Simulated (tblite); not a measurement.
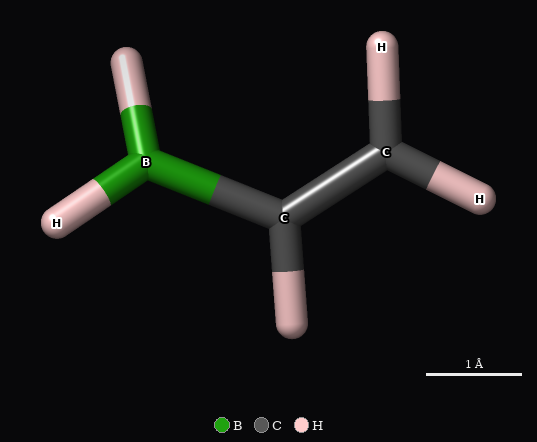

**Figure 1.** The starting structure (stick view, seen on its broad side). Bond lengths as drawn: B–C 1.57 Å, B–H 1.15 to 1.20 Å, C–C 1.28 Å and C–H 1.10 to 1.12 Å.

# Run report: C₂H₅B, geometry relaxation

System: C₂H₅B, SMILES BC=C.
Method: GFN2-xTB geometry optimisation, gas phase (tblite 0.8.0).

Input file:
```
{"job": {"kind": "relax", "xc": "GFN2-xTB", "basis": "xTB"}, "charge": 0, "multiplicity": 1}
B      1.306300     0.039000     0.035600
C     -0.184700    -0.441900     0.118200
C     -1.212000     0.266000    -0.184100
H      2.197000    -0.695000    -0.000000
H      1.579300     1.178600     0.281400
H     -0.340500    -1.477600     0.503700
H     -1.097400     1.298500    -0.568500
H     -2.229900    -0.148800    -0.079900
```

The first line tells a small driver script what to run in tblite; the rest is the geometry in Å.

Hardware: 1 CPU thread, shared host.

Command:
```bash
OMP_NUM_THREADS=1 python <driver script> task.json out
```

The program's output:
```
step      E/eV     max force
  0    -217.66243    3.952
  1    -217.69944    3.305
  2    -217.79490    0.746
  3    -217.81036    0.404
  4    -217.82304    0.525
  5    -217.83230    0.259
  6    -217.83472    0.147
  7    -217.83685    0.165
  8    -217.83799    0.137
  9    -217.83876    0.087
 10    -217.83957    0.109
 11    -217.84077    0.172
 12    -217.84232    0.220
 13    -217.84376    0.166
 14    -217.84473    0.083
 15    -217.84546    0.093
 16    -217.84614    0.118
 17    -217.84658    0.081
 18    -217.84680    0.048
 19    -217.84695    0.045
 20    -217.84718    0.081
 21    -217.84751    0.108
 22    -217.84790    0.091
 23    -217.84825    0.046
 24    -217.84859    0.051
 25    -217.84905    0.107
 26    -217.84983    0.160
 27    -217.85083    0.162
 28    -217.85172    0.127
 29    -217.85246    0.105
 30    -217.85305    0.111
 31    -217.85357    0.111
 32    -217.85397    0.056
 33    -217.85425    0.047
 34    -217.85453    0.083
 35    -217.85487    0.107
 36    -217.85531    0.105
 37    -217.85584    0.084
 38    -217.85622    0.049
 39    -217.85665    0.077
 40    -217.85704    0.078
 41    -217.85741    0.048
 42    -217.85766    0.040
 43    -217.85794    0.040
 44    -217.85818    0.041
 45    -217.85838    0.040
 46    -217.85853    0.034
 47    -217.85861    0.024
 48    -217.85863    0.016
 49    -217.85864    0.011
 50    -217.85865    0.006
```

Trajectory as extended XYZ (Å, eV, eV/Å), 13 of the 51 frames kept, from step=0 to step=50:
```
8
Properties=species:S:1:pos:R:3:forces:R:3 step=0 energy=-217.66243
B     1.3063    0.0390    0.0356   -0.3410   0.6640   0.7320
C    -0.1847   -0.4419    0.1182    3.1390  -2.2020   0.9560
C    -1.2120    0.2660   -0.1841   -2.8690   1.8800  -0.7970
H     2.1970   -0.6950    0.0000    0.1560  -0.3700  -0.2310
H     1.5793    1.1786    0.2814   -0.2720  -0.4440  -0.3460
H    -0.3405   -1.4776    0.5037    0.0450   0.7030  -0.3710
H    -1.0974    1.2985   -0.5685   -0.3270  -0.8020   0.2560
H    -2.2299   -0.1488   -0.0799    0.4700   0.5710  -0.1990
8
Properties=species:S:1:pos:R:3:forces:R:3 step=4 energy=-217.82304
B     1.3088    0.0479    0.0754    0.0620  -0.0970   0.2380
C    -0.1528   -0.4517    0.1297    0.4160  -0.2290   0.2250
C    -1.2204    0.2688   -0.1828   -0.3270   0.2340  -0.0740
H     2.1970   -0.7071   -0.0134   -0.0300  -0.0830  -0.0940
H     1.5645    1.1712    0.2622   -0.0800   0.1200  -0.1310
H    -0.3374   -1.4621    0.4892    0.0490  -0.0010  -0.0890
H    -1.1168    1.2756   -0.5621   -0.1110  -0.0590   0.0230
H    -2.2248   -0.1237   -0.0920    0.0230   0.1150  -0.0990
8
Properties=species:S:1:pos:R:3:forces:R:3 step=8 energy=-217.83799
B     1.3195    0.0433    0.1102   -0.0470   0.0290  -0.0320
C    -0.1424   -0.4513    0.1506   -0.1170   0.0660   0.0280
C    -1.2176    0.2704   -0.1776    0.0920  -0.0410   0.0430
H     2.1951   -0.7211   -0.0266   -0.0170   0.0060   0.0180
H     1.5518    1.1831    0.2399    0.0090  -0.0180  -0.0500
H    -0.3305   -1.4697    0.4781    0.0030  -0.0260   0.0030
H    -1.1314    1.2753   -0.5598    0.0420   0.0290   0.0510
H    -2.2264   -0.1112   -0.1085    0.0330  -0.0450  -0.0600
8
Properties=species:S:1:pos:R:3:forces:R:3 step=12 energy=-217.84232
B     1.3110    0.0465    0.1117    0.0290  -0.0180   0.0160
C    -0.1496   -0.4492    0.1752    0.1900  -0.1090  -0.0230
C    -1.2128    0.2744   -0.1697   -0.1230   0.0320  -0.0410
H     2.1853   -0.7225   -0.0248   -0.0490   0.0340   0.0170
H     1.5505    1.1865    0.2137   -0.0040   0.0070  -0.0440
H    -0.3282   -1.4799    0.4758   -0.0500   0.0800   0.0220
H    -1.1209    1.2859   -0.5393    0.0220  -0.0500   0.0980
H    -2.2172   -0.1229   -0.1362   -0.0150   0.0230  -0.0440
8
Properties=species:S:1:pos:R:3:forces:R:3 step=17 energy=-217.84658
B     1.3090    0.0511    0.1178   -0.0170  -0.0080  -0.0180
C    -0.1457   -0.4542    0.1873   -0.0760   0.0240  -0.0130
C    -1.2099    0.2701   -0.1647    0.0480  -0.0200  -0.0010
H     2.1742   -0.7225   -0.0186    0.0550  -0.0030   0.0300
H     1.5468    1.1944    0.1739   -0.0140   0.0000  -0.0160
H    -0.3365   -1.4817    0.4809    0.0150  -0.0310  -0.0020
H    -1.1061    1.2913   -0.4950   -0.0120   0.0210   0.0090
H    -2.2136   -0.1296   -0.1753    0.0020   0.0180   0.0110
8
Properties=species:S:1:pos:R:3:forces:R:3 step=21 energy=-217.84751
B     1.3072    0.0485    0.1141    0.0200  -0.0110   0.0080
C    -0.1496   -0.4578    0.1866    0.0990  -0.0440   0.0040
C    -1.2087    0.2701   -0.1665   -0.0550   0.0390   0.0130
H     2.1834   -0.7202   -0.0078   -0.0300   0.0320   0.0300
H     1.5414    1.1944    0.1616   -0.0250  -0.0290  -0.0240
H    -0.3363   -1.4873    0.4809   -0.0100   0.0170  -0.0350
H    -1.1055    1.2965   -0.4831    0.0070  -0.0130  -0.0080
H    -2.2140   -0.1255   -0.1793   -0.0070   0.0100   0.0110
8
Properties=species:S:1:pos:R:3:forces:R:3 step=25 energy=-217.84905
B     1.3071    0.0424    0.1128   -0.0170   0.0310   0.0090
C    -0.1465   -0.4663    0.1836   -0.0920   0.0400  -0.0370
C    -1.2059    0.2716   -0.1602    0.0510  -0.0280   0.0290
H     2.1957   -0.7107    0.0228    0.0070  -0.0470   0.0260
H     1.5224    1.1896    0.1245    0.0090   0.0620  -0.0170
H    -0.3384   -1.4961    0.4684   -0.0150  -0.0240  -0.0380
H    -1.1013    1.3028   -0.4592    0.0420  -0.0030  -0.0160
H    -2.2149   -0.1144   -0.1864    0.0150  -0.0300   0.0440
8
Properties=species:S:1:pos:R:3:forces:R:3 step=29 energy=-217.85246
B     1.3051    0.0385    0.1075   -0.0150   0.0090   0.0060
C    -0.1472   -0.4819    0.1612    0.0340  -0.0150   0.0310
C    -1.2018    0.2772   -0.1422    0.0010  -0.0200  -0.1030
H     2.2150   -0.6985    0.1002   -0.0580   0.0010   0.0210
H     1.4876    1.1923    0.0547    0.0420   0.0070  -0.0130
H    -0.3490   -1.5164    0.4223    0.0230  -0.0100  -0.0190
H    -1.0779    1.3093   -0.4308   -0.0290   0.0080   0.0310
H    -2.2136   -0.1017   -0.1666    0.0020   0.0200   0.0470
8
Properties=species:S:1:pos:R:3:forces:R:3 step=33 energy=-217.85425
B     1.3027    0.0403    0.1062    0.0150   0.0010   0.0000
C    -0.1454   -0.4885    0.1523   -0.0120   0.0170  -0.0360
C    -1.1981    0.2747   -0.1488   -0.0100   0.0060   0.0460
H     2.2126   -0.6942    0.1376   -0.0150  -0.0010   0.0190
H     1.4817    1.1939    0.0241    0.0310  -0.0220  -0.0090
H    -0.3489   -1.5262    0.3989    0.0340   0.0030   0.0030
H    -1.0733    1.3124   -0.4155   -0.0250   0.0030  -0.0010
H    -2.2133   -0.0937   -0.1485   -0.0180  -0.0080  -0.0210
8
Properties=species:S:1:pos:R:3:forces:R:3 step=38 energy=-217.85622
B     1.3001    0.0397    0.0981    0.0050  -0.0170  -0.0040
C    -0.1440   -0.5005    0.1160    0.0080   0.0160   0.0320
C    -1.1995    0.2776   -0.1321   -0.0260   0.0020  -0.0210
H     2.2080   -0.6780    0.2541    0.0350  -0.0240   0.0110
H     1.4760    1.1816   -0.0767    0.0360   0.0210  -0.0070
H    -0.3332   -1.5468    0.3386   -0.0260   0.0340  -0.0240
H    -1.0699    1.3238   -0.3621   -0.0290  -0.0010   0.0060
H    -2.2194   -0.0785   -0.1297   -0.0020  -0.0320   0.0080
8
Properties=species:S:1:pos:R:3:forces:R:3 step=42 energy=-217.85766
B     1.3047    0.0422    0.0999    0.0400   0.0040  -0.0030
C    -0.1446   -0.4879    0.1194    0.0020   0.0190  -0.0020
C    -1.2088    0.2771   -0.1355    0.0300  -0.0020   0.0030
H     2.2041   -0.6931    0.2446   -0.0180   0.0190   0.0020
H     1.5057    1.1843   -0.0627   -0.0130  -0.0360  -0.0010
H    -0.3272   -1.5349    0.3411   -0.0370   0.0060  -0.0030
H    -1.0912    1.3235   -0.3702   -0.0290   0.0090   0.0050
H    -2.2245   -0.0923   -0.1303    0.0240  -0.0180   0.0000
8
Properties=species:S:1:pos:R:3:forces:R:3 step=46 energy=-217.85853
B     1.3092    0.0408    0.0961   -0.0180  -0.0170   0.0240
C    -0.1414   -0.4868    0.1082   -0.0020  -0.0120  -0.0180
C    -1.2080    0.2798   -0.1288   -0.0020   0.0120  -0.0050
H     2.2023   -0.6869    0.3000    0.0010   0.0130  -0.0080
H     1.5095    1.1734   -0.1134    0.0130   0.0050  -0.0060
H    -0.3300   -1.5367    0.3103   -0.0020  -0.0030   0.0060
H    -1.1026    1.3322   -0.3399    0.0000   0.0150  -0.0020
H    -2.2210   -0.0970   -0.1261    0.0110  -0.0130   0.0080
8
Properties=species:S:1:pos:R:3:forces:R:3 step=50 energy=-217.85865
B     1.3087    0.0401    0.0970    0.0040   0.0040   0.0000
C    -0.1415   -0.4874    0.1031   -0.0040   0.0030   0.0020
C    -1.2081    0.2810   -0.1290    0.0020  -0.0030   0.0010
H     2.2021   -0.6849    0.3076    0.0000   0.0030  -0.0010
H     1.5121    1.1716   -0.1188    0.0010  -0.0050   0.0000
H    -0.3309   -1.5371    0.3059   -0.0020   0.0000  -0.0020
H    -1.1045    1.3343   -0.3381    0.0000  -0.0030   0.0000
H    -2.2198   -0.0988   -0.1214   -0.0010   0.0020  -0.0010
```

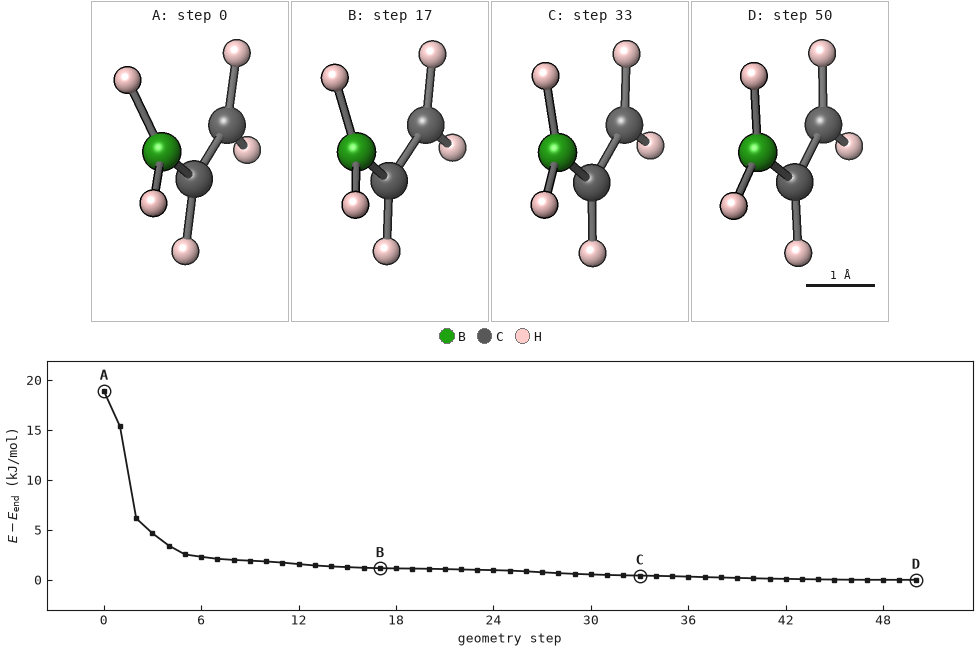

**Figure 2.** Frames of the relaxation (ball-and-stick view, seen at an oblique angle) above the curves, on which the letters mark them (steps are counted from 0).

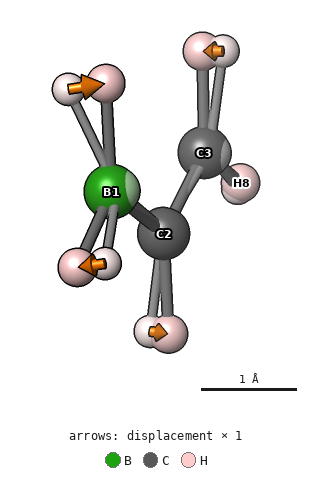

**Figure 3.** Start (faint) and end (solid) with the displacements as orange arrows, at true length (ball-and-stick view, seen at an oblique angle). The two geometries are laid on each other by the best rigid fit. The largest move after the best rigid fit is that of H5, 0.40 Å. By element the largest moves are H 0.40 Å, C 0.06 Å, B 0.06 Å. Among the contacts that change: C2–C3 1.284 → 1.335 Å, C2–H6 1.116 → 1.086 Å, C3–H7 1.108 → 1.079 Å, B1–H5 1.197 → 1.170 Å. Among the angles that change: H4–B1–H5 115.8° → 120.0°, B1–C2–H6 115.8° → 119.7°, H7–C3–H8 118.6° → 115.7°. The energy falls by 18.9 kJ/mol in 50 geometry steps. Largest force component: 3.1 eV/Å at the start, 0.005 eV/Å at the end. (Atoms are counted from 1 in the order of the input.)

Key numbers:

| quantity | value |
| --- | --- |
| outcome | converged |
| total energy | −217.8587 eV |
| peak memory | 0.19 GiB |

Timing: the GFN2-xTB geometry optimisation behind this (8 atoms in its input) needed 0.09 s of wall time on one thread of Arm Neoverse V2. The machine was shared with other jobs.
